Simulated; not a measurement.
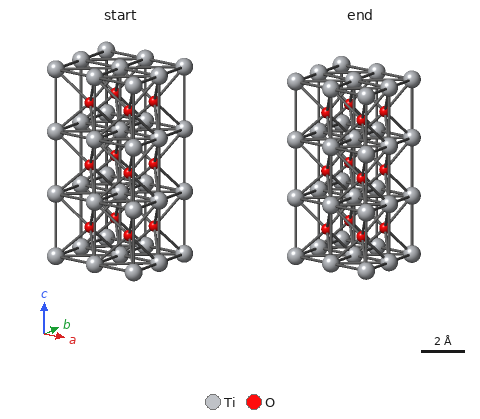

The structure of solid TiO (a generated structure, set up in P-6m2) before (left) and after (right) a relaxation, at one scale.

Style: ball-and-stick. Shown: the cell of the calculation, repeated 2 × 2 × 3 with one cell outlined, slightly off an axis.

The run lets cell and atoms move.

Level of theory: Kohn-Sham DFT of a periodic cell, PBEsol, built-in PAW.

The input:
```yaml
crystal:
  lattice:
    - [3.00943415, 0.0, 0.0]
    - [-1.50471708, 2.60624643, 0.0]
    - [0.0, 0.0, 2.93705863]
  atoms:
    - { symbol: Ti, position: [0.0, 0.0, 0.0] }
    - { symbol: O, position: [0.6666666667, 0.3333333333, 0.5] }
hamiltonian:
  xc: pbesol
  pseudopotentials: { kind: paw }
kpoints:
  mp_grid: { grid: [10, 10, 9] }
scf:
  occupations: { method: fermi_dirac, width: 0.05 }
output:
  forces: true
  stress: true
  eigenvalues: true
relax:
  f_tol: 0.01
  max_steps: 40
  cell: { stress_tol: 0.05, p_target: 20.0 }
```

Command:
```bash
dft run input.yaml --threads 2 --pin off --max-ram 5632MiB --backend cpu --events-out ev --progress --plain --runs-dir out
```

What changed between the two?

Answer. The atoms keep their places relative to the cell (all moves are under 0.005 Å). Cell: a = b 3.009 → 2.722 Å (−9.5 %), c 2.937 → 2.742 Å (−6.6 %). Volume −23.6 %. Among the contacts that change: Ti–Ti 3.009 → 2.722 Å, Ti–Ti 2.937 → 2.742 Å, O–Ti 2.275 → 2.085 Å. The space group stays P-6m2 (No. 187). After 5 accepted moves (7 points after the start) the energy has fallen by 228 meV per atom. With the target pressure of 20 GPa, the enthalpy E + pV changes by −568 meV per atom. All forces vanish by symmetry, so only the cell relaxes. The pressure goes from −33.10 to 20.00 GPa. The SCF was repeated twice at an unchanged geometry on a basis and grid sized afresh for the cell, which shifted the energy by 3.4 meV per atom at most. Cost: 11 s on 2 threads of Arm Neoverse V1 (shared host), peak memory 0.33 GiB.
